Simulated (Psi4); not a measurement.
## Single-point calculation, with input and output: C₂HCl₂Si

- system: C₂HCl₂Si, multiplicity 4, SMILES C#C[Si](Cl)Cl
- method: MP2/aug-cc-pVDZ, UHF (Psi4 1.11)

The geometry is that of the parent species in another charge or spin state. The geometry comes from this level: PBE0-D4/def2-TZVP.

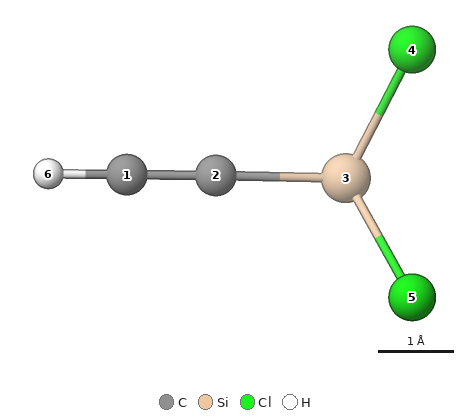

The input geometry (ball-and-stick view, seen on its broad side; atoms are numbered from 1 in the order of the input).

Input (job.dat)
```
memory 1600 mb

molecule mol {
  0 4
  C      1.324500     0.483500     1.111500
  C      0.521500     0.095400     0.297200
  Si    -0.504400    -0.583800    -1.021800
  Cl    -1.914000    -1.830600    -0.226100
  Cl    -1.406000     0.937000    -2.046300
  H      2.020400     0.834500     1.839400
  units angstrom
  symmetry c1
}

set globals {
  basis           aug-cc-pVDZ
  reference       uhf
  puream          true
  scf_type        df
  num_frozen_docc 17
  df_basis_scf    cc-pvtz-jkfit
  maxiter         100
}

e_tot, wfn = energy("mp2", return_wfn=True)
```

Command:
```bash
psi4 job.dat job.out -n 1
```

Output
```
Psi4 1.11 release

   => Loading Basis Set <=

    Name: AUG-CC-PVDZ
    Role: ORBITAL
    Keyword: BASIS

         ---------------------------------------------------------
                                   SCF
                              UHF Reference
                        1 Threads,   1525 MiB Core
         ---------------------------------------------------------

  ==> Geometry <==

    Molecular point group: c1
    Full point group: C1

    Geometry (in Angstrom), charge = 0, multiplicity = 4:

       Center              X                  Y                   Z               Mass
    ------------   -----------------  -----------------  -----------------  -----------------
         C            2.186994499380     0.807226579111     1.837907958585    12.000000000000
         C            1.383994499380     0.419126579111     1.023607958585    12.000000000000
         SI           0.358094499380    -0.260073420889    -0.295392041415    27.976926534650
         CL          -1.051505500620    -1.506873420889     0.500307958585    34.968852682000
         CL          -0.543505500620     1.260726579111    -1.319892041415    34.968852682000
         H            2.882894499380     1.158226579111     2.565807958585     1.007825032230

  Running in c1 symmetry.

  Rotational constants: A =      0.08147  B =      0.07493  C =      0.04104 [cm^-1]
  Rotational constants: A =   2442.41879  B =   2246.27330  C =   1230.24217 [MHz]
  Nuclear repulsion =  293.774262050739480

  Charge       = 0
  Multiplicity = 4
  Electrons    = 61
  Nalpha       = 32
  Nbeta        = 29

  ==> Algorithm <==

  SCF Algorithm Type is DF.
  DIIS enabled.
  MOM disabled.
  Fractional occupation disabled.
  Guess Type is SAD.
  Energy threshold   = 1.00e-08
  Density threshold  = 1.00e-08
  Integral threshold = 1.00e-12

  ==> Primary Basis <==

  Basis Set: AUG-CC-PVDZ
    Blend: AUG-CC-PVDZ
    Number of shells: 56
    Number of basis functions: 136
    Number of Cartesian functions: 146
    Spherical Harmonics?: true
    Max angular momentum: 2

   => Loading Basis Set <=

    Name: CC-PVTZ-JKFIT
    Role: JKFIT
    Keyword: DF_BASIS_SCF

  ==> Integral Setup <==

  DFHelper Memory: AOs need 0.082 GiB; user supplied 1.118 GiB.
  SCF_SUBTYPE=INCORE selected. In-core MEM_DF algorithm will be used.
  Using in-core AOs.

  ==> MemDFJK: Density-Fitted J/K Matrices <==

    J tasked:                   Yes
    K tasked:                   Yes
    wK tasked:                   No
    Memory [MiB]:              1144
    Algorithm:                 Core
    Schwarz Cutoff:           1E-12
    Mask sparsity (%):       0.5082
    Fitting Condition:        1E-10

   => Auxiliary Basis Set <=

  Basis Set: CC-PVTZ-JKFIT
    Blend: CC-PVTZ-JKFIT
    Number of shells: 171
    Number of basis functions: 551
    Number of Cartesian functions: 662
    Spherical Harmonics?: true
    Max angular momentum: 4

  Minimum eigenvalue in the overlap matrix is 1.2793614910E-05.
  Reciprocal condition number of the overlap matrix is 1.6698070121E-06.
    Using symmetric orthogonalization.

  ==> Pre-Iterations <==

  SCF Guess: Superposition of Atomic Densities via on-the-fly atomic UHF (no occupation information).

   -------------------------
    Irrep   Nso     Nmo
   -------------------------
     A        136     136
   -------------------------
    Total     136     136
   -------------------------

  ==> Iterations <==

                           Total Energy        Delta E     RMS |[F,P]|

   @DF-UHF iter SAD: -1283.46896280118608   -1.28347e+03   0.00000e+00
   @DF-UHF iter   1: -1283.62873441062402   -1.59772e-01   4.72963e-03 ADIIS/DIIS
   @DF-UHF iter   2: -1283.47130209414013    1.57432e-01   6.57726e-03 ADIIS/DIIS
   @DF-UHF iter   3: -1284.05873579444415   -5.87434e-01   1.45724e-03 ADIIS/DIIS
   @DF-UHF iter   4: -1284.11002432441137   -5.12885e-02   6.14730e-04 ADIIS/DIIS
   @DF-UHF iter   5: -1284.12305811995725   -1.30338e-02   2.49297e-04 ADIIS/DIIS
   @DF-UHF iter   6: -1284.12543836988698   -2.38025e-03   1.08754e-04 ADIIS/DIIS
   @DF-UHF iter   7: -1284.12578467163485   -3.46302e-04   4.97910e-05 DIIS
   @DF-UHF iter   8: -1284.12592235577927   -1.37684e-04   2.21127e-05 DIIS
   @DF-UHF iter   9: -1284.12594841023383   -2.60545e-05   1.05135e-05 DIIS
   @DF-UHF iter  10: -1284.12595553170763   -7.12147e-06   6.02143e-06 DIIS
   @DF-UHF iter  11: -1284.12595806967056   -2.53796e-06   4.64230e-06 DIIS
   @DF-UHF iter  12: -1284.12596014503629   -2.07537e-06   3.46489e-06 DIIS
   @DF-UHF iter  13: -1284.12596227835479   -2.13332e-06   1.83216e-06 DIIS
   @DF-UHF iter  14: -1284.12596289588168   -6.17527e-07   5.92891e-07 DIIS
   @DF-UHF iter  15: -1284.12596293091156   -3.50299e-08   1.87622e-07 DIIS
   @DF-UHF iter  16: -1284.12596293259185   -1.68029e-09   6.83601e-08 DIIS
   @DF-UHF iter  17: -1284.12596293277124   -1.79398e-10   2.51198e-08 DIIS
   @DF-UHF iter  18: -1284.12596293279375   -2.25100e-11   9.34889e-09 DIIS
  Energy and wave function converged.

  ==> Post-Iterations <==

   @Spin Contamination Metric:   3.792687139E-02
   @S^2 Expected:                3.750000000E+00
   @S^2 Observed:                3.787926871E+00
   @S   Expected:                1.500000000E+00
   @S   Observed:                1.500000000E+00

    Orbital Energies [Eh]
    ---------------------

    Alpha Occupied:

       1A   -104.838043     2A   -104.838022     3A    -68.892777
       4A    -11.294788     5A    -11.283476     6A    -10.566791
       7A    -10.566764     8A     -8.035208     9A     -8.035182
      10A     -8.031504    11A     -8.031478    12A     -8.031050
      13A     -8.031024    14A     -6.231165    15A     -4.341212
      16A     -4.335397    17A     -4.333429    18A     -1.145588
      19A     -1.125728    20A     -1.102995    21A     -0.831016
      22A     -0.737432    23A     -0.613575    24A     -0.608880
      25A     -0.554004    26A     -0.531523    27A     -0.495569
      28A     -0.482859    29A     -0.474099    30A     -0.464394
      31A     -0.357074    32A     -0.253034

    Alpha Virtual:

      33A      0.028380    34A      0.054199    35A      0.055655
      36A      0.057866    37A      0.066514    38A      0.085513
      39A      0.110409    40A      0.120041    41A      0.128018
      42A      0.134959    43A      0.136555    44A      0.152065
      45A      0.162194    46A      0.165176    47A      0.171523
      48A      0.176642    49A      0.188427    50A      0.196431
      51A      0.205541    52A      0.210844    53A      0.222182
      54A      0.239219    55A      0.268383    56A      0.281584
      57A      0.306090    58A      0.311409    59A      0.330456
      60A      0.341492    61A      0.347829    62A      0.364839
      63A      0.374846    64A      0.423472    65A      0.432971
      66A      0.440324    67A      0.449489    68A      0.465789
      69A      0.471130    70A      0.496743    71A      0.497637
      72A      0.512617    73A      0.531737    74A      0.542346
      75A      0.542456    76A      0.559715    77A      0.577524
      78A      0.601558    79A      0.612187    80A      0.626156
      81A      0.637923    82A      0.659833    83A      0.685555
      84A      0.732519    85A      0.741182    86A      0.772356
      87A      0.793782    88A      0.820308    89A      0.827186
      90A      0.831803    91A      0.866850    92A      0.872457
      93A      0.892632    94A      0.956003    95A      0.962377
      96A      0.995257    97A      1.002023    98A      1.033979
      99A      1.049652   100A      1.098554   101A      1.100129
     102A      1.142046   103A      1.187077   104A      1.193242
     105A      1.256675   106A      1.294759   107A      1.321213
     108A      1.367604   109A      1.435238   110A      1.438873
     111A      1.448512   112A      1.461237   113A      1.481650
     114A      1.493874   115A      1.502935   116A      1.527351
     117A      1.538078   118A      1.561633   119A      1.563998
     120A      1.575164   121A      1.650953   122A      1.659851
     123A      1.673365   124A      1.706234   125A      1.799328
     126A      1.815989   127A      1.867987   128A      1.877521
     129A      1.998294   130A      2.068759   131A      2.544556
     132A      2.560356   133A      2.564485   134A      2.595110
     135A      2.981537   136A      3.905511

    Beta Occupied:

       1A   -104.836422     2A   -104.836399     3A    -68.886853
       4A    -11.268190     5A    -11.265020     6A    -10.564964
       7A    -10.564937     8A     -8.031598     9A     -8.031571
      10A     -8.029489    11A     -8.029463    12A     -8.028689
      13A     -8.028664    14A     -6.221423    15A     -4.330667
      16A     -4.330139    17A     -4.322046    18A     -1.118923
      19A     -1.090084    20A     -1.020608    21A     -0.754607
      22A     -0.701289    23A     -0.581070    24A     -0.545057
      25A     -0.500790    26A     -0.482073    27A     -0.471079
      28A     -0.460546    29A     -0.437950

    Beta Virtual:

      30A     -0.020587    31A      0.019512    32A      0.031229
      33A      0.058933    34A      0.062591    35A      0.063749
      36A      0.070594    37A      0.102919    38A      0.106904
      39A      0.131850    40A      0.135848    41A      0.137839
      42A      0.144642    43A      0.158175    44A      0.160236
      45A      0.181154    46A      0.182877    47A      0.185914
      48A      0.199367    49A      0.204147    50A      0.209575
      51A      0.223649    52A      0.238493    53A      0.253784
      54A      0.257417    55A      0.281879    56A      0.291703
      57A      0.315589    58A      0.325968    59A      0.348241
      60A      0.354948    61A      0.385084    62A      0.392744
      63A      0.399171    64A      0.445071    65A      0.449967
      66A      0.467992    67A      0.471769    68A      0.490443
      69A      0.499525    70A      0.512596    71A      0.516945
      72A      0.525373    73A      0.547262    74A      0.553129
      75A      0.556367    76A      0.578434    77A      0.591348
      78A      0.612552    79A      0.640059    80A      0.645872
      81A      0.646145    82A      0.681433    83A      0.709704
      84A      0.759829    85A      0.766305    86A      0.809443
      87A      0.822246    88A      0.847205    89A      0.857692
      90A      0.892091    91A      0.894641    92A      0.900175
      93A      0.925056    94A      0.969592    95A      0.985848
      96A      1.011701    97A      1.013288    98A      1.049755
      99A      1.077951   100A      1.106613   101A      1.117684
     102A      1.149282   103A      1.194495   104A      1.208846
     105A      1.275125   106A      1.318912   107A      1.340806
     108A      1.388059   109A      1.442364   110A      1.443753
     111A      1.454497   112A      1.469226   113A      1.490818
     114A      1.514067   115A      1.516215   116A      1.550989
     117A      1.556039   118A      1.576156   119A      1.612410
     120A      1.618048   121A      1.656508   122A      1.688006
     123A      1.721299   124A      1.723505   125A      1.811767
     126A      1.825773   127A      1.931157   128A      1.937392
     129A      2.003926   130A      2.110304   131A      2.572139
     132A      2.584017   133A      2.594708   134A      2.615799
     135A      3.005231   136A      3.921671

    Final Occupation by Irrep:
              A
    DOCC [    29 ]
    SOCC [     3 ]
    NA   [    32 ]
    NB   [    29 ]

  @DF-UHF Final Energy: -1284.12596293279375

   => Energetics <=

    Nuclear Repulsion Energy =            293.7742620507394804
    One-Electron Energy =               -2358.5347586329830847
    Two-Electron Energy =                 780.6345336494499634
    Total Energy =                      -1284.1259629327937546

  UHF NO Occupations:
  HONO-2 :   30  A 1.0000000
  HONO-1 :   31  A 1.0000000
  HONO-0 :   32  A 1.0000000
  LUNO+0 :   33  A 0.0090804
  LUNO+1 :   34  A 0.0052061
  LUNO+2 :   35  A 0.0027762
  LUNO+3 :   36  A 0.0010351

Computation Completed

Properties will be evaluated at   0.000000,   0.000000,   0.000000 [a0]

Properties computed using the SCF density matrix

 Multipole Moments:

 ------------------------------------------------------------------------------------
     Multipole            Electronic (a.u.)      Nuclear  (a.u.)        Total (a.u.)
 ------------------------------------------------------------------------------------

 L = 1.  Multiply by 2.5417464519 to convert [e a0] to [Debye]
 Dipole X            :         -3.2539708            4.1705584            0.9165876
 Dipole Y            :         -1.1449587            1.3054631            0.1605044
 Dipole Z            :         -2.6486498            3.1492011            0.5005514
 Magnitude           :                                                    1.0566202

 ------------------------------------------------------------------------------------

	total time  =          3 seconds =       0.05 minutes

  //>>>>>>>>>>>>>>>>>>>>>>>>>>>>>>>>>>>//
  //               DFMP2               //
  //<<<<<<<<<<<<<<<<<<<<<<<<<<<<<<<<<<<//

   => Loading Basis Set <=

    Name: (AUG-CC-PVDZ AUX)
    Role: RIFIT
    Keyword: DF_BASIS_MP2

	 --------------------------------------------------------
	                          DF-MP2
	      2nd-Order Density-Fitted Moller-Plesset Theory
	              UMP2 Wavefunction,   1 Threads

	 --------------------------------------------------------

	 --------------------------------------------------------
	                 NBF =   136, NAUX =   443
	 --------------------------------------------------------
	   CLASS    FOCC     OCC    AOCC    AVIR     VIR    FVIR
	   ALPHA      17      32      15     104     104       0
	    BETA      17      29      12     107     107       0
	 --------------------------------------------------------

	-----------------------------------------------------------
	 ==================> DF-MP2 Energies <====================
	-----------------------------------------------------------
	 Reference Energy          =   -1284.1259629327937546 [Eh]
	 Singles Energy            =      -0.0000000000000000 [Eh]
	 Same-Spin Energy          =      -0.1536832931339383 [Eh]
	 Opposite-Spin Energy      =      -0.4102442475692926 [Eh]
	 Correlation Energy        =      -0.5639275407032308 [Eh]
	 Total Energy              =   -1284.6898904734969165 [Eh]
	-----------------------------------------------------------
	 ================> DF-SCS-MP2 Energies <==================
	-----------------------------------------------------------
	 SCS Same-Spin Scale       =       0.3333333333333333 [-]
	 SCS Opposite-Spin Scale   =       1.2000000000000000 [-]
	 SCS Same-Spin Energy      =      -0.0512277643779794 [Eh]
	 SCS Opposite-Spin Energy  =      -0.4922930970831511 [Eh]
	 SCS Correlation Energy    =      -0.5435208614611304 [Eh]
	 SCS Total Energy          =   -1284.6694837942548020 [Eh]
	-----------------------------------------------------------

	total time  =          0 seconds =       0.00 minutes

    Psi4 run time: 0:00:03.81
```

Summary

- outcome: converged
- total energy: −1284.689890 hartree
- SCF energy: −1284.125963 hartree
- MP2 energy: −1284.689890 hartree
- correlation energy: −0.563928 hartree
- basis functions: 136
- ⟨S²⟩: 3.788
- hardware: 1 thread of Intel Xeon (Sapphire Rapids), 16 GiB of memory available, shared host
- wall time: 4.8 s
- peak memory: 0.33 GiB
